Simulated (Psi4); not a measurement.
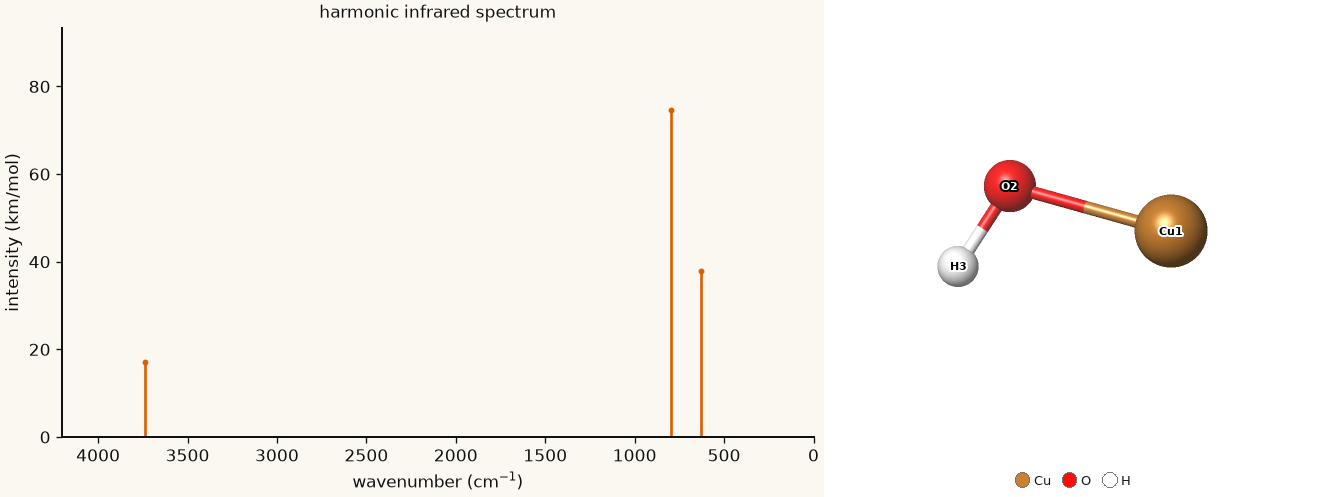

Infrared spectrum of CuHO, SMILES [Cu]O, singlet. Unscaled harmonic wavenumbers and double-harmonic intensities, TPSSh/def2-SVP (dispersion D3(BJ)), Psi4 1.11, at a geometry relaxed at this level, isolated molecule.

### List the modes.

```
  cm⁻¹  km/mol
 629.6    37.9
 798.1    74.7
3739.9    17.0
```

Note: double-zeta basis.

Run time: the Psi4 run behind this (3 atoms in its input) took 91 s of wall time on one thread of Intel Xeon Platinum 8259CL (Skylake/Cascade Lake). The host was shared with other jobs, which can slow a run.
